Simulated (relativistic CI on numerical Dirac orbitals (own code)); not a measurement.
**Run report: Ag²⁺, relativistic CI calculation**

Ag²⁺. Computed at this level: Dirac-Coulomb-Breit CI, KLI orbitals optimised for each configuration, model QED (radiative potential, 1s self-energy scaled to tabulated hydrogen-like ionisation energies), valence Slater integrals scaled by 0.8, multiplet model of photoemission in the sudden approximation in a parametric crystal field (relativistic CI on numerical Dirac orbitals, in-house).

## Input file
```
atom Ag  Z=47  charge=2  electrons=45
nucleus A=107  rms_radius_fm=4.5454
hamiltonian dirac-coulomb  breit=on  qed=on  c_scale=1
orbitals kli  potential=per-configuration
slater_scale 0.8
correlation none
mixing on
configurations
  [Kr] 4d9
  [Ar] 3d10 4s 4p6 4d9
end
photoemission 4s T=80 lorentz=2 gauss=0.6
crystal_field D3d 10Dq=24200 Dsigma=-80 Dtau=-160
```

Hardware: 1 CPU thread, shared host.

The program writes its results to a structured record and prints no log; tables and figures of this report are taken from that record.

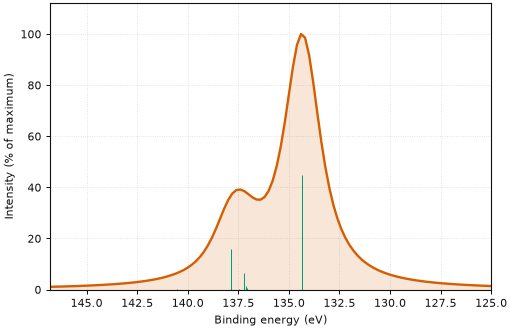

Figure 1. 4s photoemission of Ag²⁺, [Kr] 4d⁹, in a field of D3d symmetry with 10Dq = 24,200, Dσ = −80, Dτ = −160 cm⁻¹. Sticks are the strongest transitions, on a scale of their own. Multiplet model: relativistic Dirac–Coulomb–Breit theory, one configuration a step, Slater integrals scaled by 0.8, 80 K, Voigt broadening (Lorentzian 2 eV, Gaussian 0.6 eV full widths), computed with a radial Dirac CI code. The main maxima lie at 134.4 eV (100) and 137.4 eV (39), heights in % of the largest; the centroid is at 135.2 eV. The ground state has S = 0.50.

## Summary

- outcome: converged

## Remarks

Caveats: free-ion energies without screening by ligands, so binding energies differ from solids by tens of eV; the exchange splitting of an s hole is too large without intra-shell correlation.
